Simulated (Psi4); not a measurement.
**Property calculation, with input and output: BNH6 (part 1 of 2)**

- system: BNH6, SMILES [BH3-][NH3+]
- method: CASSCF/cc-pVDZ, RHF (Psi4 1.11)

The geometry comes from this level: PBE0-D4/def2-TZVP.

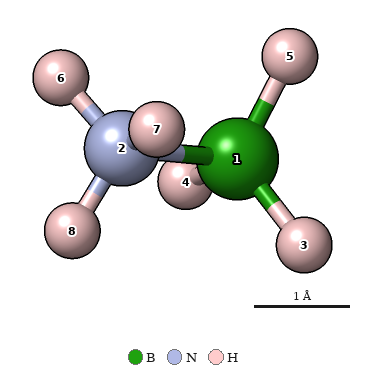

Fig. 1: The input geometry (ball-and-stick view, seen at a tilt; atoms are numbered from 1 in the order of the input). Bond lengths as drawn: B–H 1.21 Å, B–N 1.64 Å and H–N 1.01 Å.

**Key numbers**

- outcome: converged
- total energy: −82.636364 hartree
- SCF energy: −82.623777 hartree
- CASSCF energy: −82.636364 hartree
- correlation energy: −0.012588 hartree
- basis functions: 58
- hardware: 1 thread of Intel Xeon (Granite Rapids), 64 GiB of memory available, shared host
- wall time: 3.6 s
- peak memory: 0.22 GiB

**Notes**

Also noted for this run: active space taken by orbital order; may be a local solution.

**Input file (bh6n.inp)**
```
memory 1.6 GB

molecule molecule1 {
  0 1
  B     -0.191300     0.250800    -0.775400
  N      0.206500    -0.255100     0.731700
  H     -0.078200    -0.728400    -1.481000
  H     -1.332600     0.649700    -0.687200
  H      0.604400     1.126600    -1.038400
  H      0.140800     0.507000     1.398700
  H      1.156600    -0.611300     0.755300
  H     -0.414000    -0.996500     1.040500
  units angstrom
  symmetry c1
}

set globals {
  basis cc-pVDZ
  reference rhf
  puream true
  scf_type df
  restricted_docc [8]
  active [3]
  mcscf_type df
  mcscf_maxiter 80
  mcscf_r_convergence 0.0001
  mcscf_e_convergence 1e-06
  nat_orbs true
}

result, w = energy('casscf', return_wfn=True)
oeprop(w, 'DIPOLE', 'QUADRUPOLE', 'MULLIKEN_CHARGES', 'LOWDIN_CHARGES', title='CASSCF')
print_variables()
```

Run as:
```bash
psi4 -i bh6n.inp -o bh6n.out -n 1
```

**The program's output**
```
Psi4 1.11 release

   => Loading Basis Set <=

    Name: CC-PVDZ
    Role: ORBITAL
    Keyword: BASIS

         ---------------------------------------------------------
                                   SCF
                              RHF Reference
                        1 Threads,   1525 MiB Core
         ---------------------------------------------------------

  ==> Geometry <==

    Molecular point group: c1
    Full point group: C1

    Geometry (in Angstrom), charge = 0, multiplicity = 1:

       Center              X                  Y                   Z               Mass
    ------------   -----------------  -----------------  -----------------  -----------------
         B           -0.219090593239     0.278629458998    -0.830045068460    11.009305360000
         N            0.178709406761    -0.227270541002     0.677054931540    14.003074004430
         H           -0.105990593239    -0.700570541002    -1.535645068460     1.007825032230
         H           -1.360390593239     0.677529458998    -0.741845068460     1.007825032230
         H            0.576609406761     1.154429458998    -1.093045068460     1.007825032230
         H            0.113009406761     0.534829458998     1.344054931540     1.007825032230
         H            1.128809406761    -0.583470541002     0.700654931540     1.007825032230
         H           -0.441790593239    -0.968670541002     0.985854931540     1.007825032230

  Running in c1 symmetry.

  Rotational constants: A =      2.46006  B =      0.59897  C =      0.59896 [cm^-1]
  Rotational constants: A =  73750.85617  B =  17956.54550  C =  17956.43346 [MHz]
  Nuclear repulsion =   40.754562783001887

  Charge       = 0
  Multiplicity = 1
  Electrons    = 18
  Nalpha       = 9
  Nbeta        = 9

  ==> Algorithm <==

  SCF Algorithm Type is DF.
  DIIS enabled.
  MOM disabled.
  Fractional occupation disabled.
  Guess Type is SAD.
  Energy threshold   = 1.00e-08
  Density threshold  = 1.00e-08
  Integral threshold = 1.00e-12

  ==> Primary Basis <==

  Basis Set: CC-PVDZ
    Blend: CC-PVDZ
    Number of shells: 30
    Number of basis functions: 58
    Number of Cartesian functions: 60
    Spherical Harmonics?: true
    Max angular momentum: 2

   => Loading Basis Set <=

    Name: (CC-PVDZ AUX)
    Role: JKFIT
    Keyword: DF_BASIS_SCF

  ==> Integral Setup <==

  DFHelper Memory: AOs need 0.008 GiB; user supplied 1.118 GiB.
  SCF_SUBTYPE=INCORE selected. In-core MEM_DF algorithm will be used.
  Using in-core AOs.

  ==> MemDFJK: Density-Fitted J/K Matrices <==

    J tasked:                   Yes
    K tasked:                   Yes
    wK tasked:                   No
    Memory [MiB]:              1144
    Algorithm:                 Core
    Schwarz Cutoff:           1E-12
    Mask sparsity (%):       0.0000
    Fitting Condition:        1E-10

   => Auxiliary Basis Set <=

  Basis Set: (CC-PVDZ AUX)
    Blend: CC-PVDZ-JKFIT
    Number of shells: 102
    Number of basis functions: 278
    Number of Cartesian functions: 312
    Spherical Harmonics?: true
    Max angular momentum: 3

  Minimum eigenvalue in the overlap matrix is 8.1882786080E-03.
  Reciprocal condition number of the overlap matrix is 1.4840977476E-03.
    Using symmetric orthogonalization.

  ==> Pre-Iterations <==

  SCF Guess: Superposition of Atomic Densities via on-the-fly atomic UHF (no occupation information).

   -------------------------
    Irrep   Nso     Nmo
   -------------------------
     A         58      58
   -------------------------
    Total      58      58
   -------------------------

  ==> Iterations <==

                           Total Energy        Delta E     RMS |[F,P]|

   @DF-RHF iter SAD:   -82.00790051925109   -8.20079e+01   0.00000e+00
   @DF-RHF iter   1:   -82.54122303761886   -5.33323e-01   5.96538e-03 ADIIS/DIIS
   @DF-RHF iter   2:   -82.61461398256085   -7.33909e-02   2.15348e-03 ADIIS/DIIS
   @DF-RHF iter   3:   -82.62276583853142   -8.15186e-03   5.78652e-04 ADIIS/DIIS
   @DF-RHF iter   4:   -82.62370449572903   -9.38657e-04   1.79002e-04 ADIIS/DIIS
   @DF-RHF iter   5:   -82.62377251408529   -6.80184e-05   3.06513e-05 DIIS
   @DF-RHF iter   6:   -82.62377658900982   -4.07492e-06   5.54952e-06 DIIS
   @DF-RHF iter   7:   -82.62377671973698   -1.30727e-07   1.04918e-06 DIIS
   @DF-RHF iter   8:   -82.62377672395922   -4.22224e-09   1.66347e-07 DIIS
   @DF-RHF iter   9:   -82.62377672407769   -1.18462e-10   2.25090e-08 DIIS
   @DF-RHF iter  10:   -82.62377672407966   -1.97531e-12   4.03022e-09 DIIS
  Energy and wave function converged.

  ==> Post-Iterations <==

    Orbital Energies [Eh]
    ---------------------

    Doubly Occupied:

       1A    -15.650114     2A     -7.530357     3A     -1.250586
       4A     -0.726430     5A     -0.726392     6A     -0.711127
       7A     -0.509058     8A     -0.408645     9A     -0.408626

    Virtual:

      10A      0.136603    11A      0.215111    12A      0.215118
      13A      0.287324    14A      0.309316    15A      0.309326
      16A      0.315296    17A      0.472477    18A      0.472488
      19A      0.578647    20A      0.660564    21A      0.660603
      22A      0.753803    23A      0.841328    24A      0.841357
      25A      0.847405    26A      0.950079    27A      0.950081
      28A      0.958112    29A      1.015439    30A      1.015457
      31A      1.055137    32A      1.408936    33A      1.408954
      34A      1.513730    35A      1.550568    36A      1.550582
      37A      1.654467    38A      1.674809    39A      1.774742
      40A      1.954520    41A      1.954559    42A      1.979161
      43A      2.064770    44A      2.064774    45A      2.180530
      46A      2.180613    47A      2.195566    48A      2.430417
      49A      2.430450    50A      2.513567    51A      2.586510
      52A      2.586580    53A      2.637541    54A      2.769763
      55A      2.769784    56A      2.933704    57A      3.263609
      58A      3.263629

    Final Occupation by Irrep:
              A
    DOCC [     9 ]
    NA   [     9 ]
    NB   [     9 ]

  @DF-RHF Final Energy:   -82.62377672407966

   => Energetics <=

    Nuclear Repulsion Energy =             40.7545627830018873
    One-Electron Energy =                -190.9140069256736183
    Two-Electron Energy =                  67.5356674185920696
    Total Energy =                        -82.6237767240796614

Computation Completed

Properties will be evaluated at   0.000000,   0.000000,   0.000000 [a0]

Properties computed using the SCF density matrix

 Multipole Moments:

 ------------------------------------------------------------------------------------
     Multipole            Electronic (a.u.)      Nuclear  (a.u.)        Total (a.u.)
 ------------------------------------------------------------------------------------

 L = 1.  Multiply by 2.5417464519 to convert [e a0] to [Debye]
 Dipole X            :          0.4159718            0.1242860            0.5402578
 Dipole Y            :         -0.5288105           -0.1581129           -0.6869234
 Dipole Z            :          1.5755424            0.4708985            2.0464409
 Magnitude           :                                                    2.2252331

 ------------------------------------------------------------------------------------

	total time  =          1 seconds =       0.02 minutes
  Constructing Basis Sets for MCSCF...

   => Loading Basis Set <=

    Name: (CC-PVDZ AUX)
    Role: JKFIT
    Keyword: DF_BASIS_SCF

         ---------------------------------------------------------
                Multi-Configurational Self-Consistent Field
                            (a 'D E T C I' module)

         ---------------------------------------------------------

   ==> Parameters <==

    EX LEVEL       =        2      H0 BLOCKSIZE  =     1000
    VAL EX LEVEL   =        0      H0 GUESS SIZE =     1000
    H0COUPLINGSIZE =        0      H0 COUPLING   =       NO
    MAXITER        =       12      NUM PRINT     =       20
    NUM ROOTS      =        1      ICORE         =        1
    PRINT LVL      =        1      FCI           =      YES
    R CONV         = 1.00e-07      MIXED         =      YES
    E CONV         = 1.00e-06      MIXED4        =      YES
    R4S            =       NO      REPL OTF      =       NO
    DIAG METHOD    =      SEM      FOLLOW ROOT   =        0
    PRECONDITIONER = DAVIDSON      UPDATE        = DAVIDSON
    S              =   0.0000      Ms0           =      YES
    GUESS VECTOR   =  H0BLOCK      OPENTYPE      =     NONE
    COLLAPSE SIZE  =        1      HD AVG        = EVANGELISTI
    MAX NUM VECS   =       13      REF SYM       =     AUTO
    IOPEN        =       NO

    EX ALLOW       =  1  1
    STATE AVERAGE  =  0(1.00)

   ==> CI Orbital and Space information <==

   ------------------------------------
               Space    Total     A
   ------------------------------------
                 Nso       58    58
                 Nmo       58    58
               Ndocc        9     9
               Nsocc        0     0
   ------------------------------------
               MCSCF Spaces
   ------------------------------------
         Frozen DOCC        0     0
     Restricted DOCC        8     8
              Active        3     3
     Restricted UOCC       47    47
         Frozen UOCC        0     0
   ------------------------------------

   ==> Setting up CI strings <==

    There are 3 alpha and 3 beta strings
    The CI space requires 9 (9.00E+00) determinants and 1 blocks

   ==> Setting up DF-MCSCF integrals <==

  DFHelper Memory: AOs need 0.008 GiB; user supplied 1.192 GiB.
  SCF_SUBTYPE=INCORE selected. In-core MEM_DF algorithm will be used.
  Using in-core AOs.

  ==> MemDFJK: Density-Fitted J/K Matrices <==

    J tasked:                   Yes
    K tasked:                   Yes
    wK tasked:                   No
    Memory [MiB]:              1220
    Algorithm:                 Core
    Schwarz Cutoff:           1E-12
    Mask sparsity (%):       0.0000
    Fitting Condition:        1E-10

   => Auxiliary Basis Set <=

  Basis Set: (CC-PVDZ AUX)
    Blend: CC-PVDZ-JKFIT
    Number of shells: 102
    Number of basis functions: 278
    Number of Cartesian functions: 312
    Spherical Harmonics?: true
    Max angular momentum: 3
```
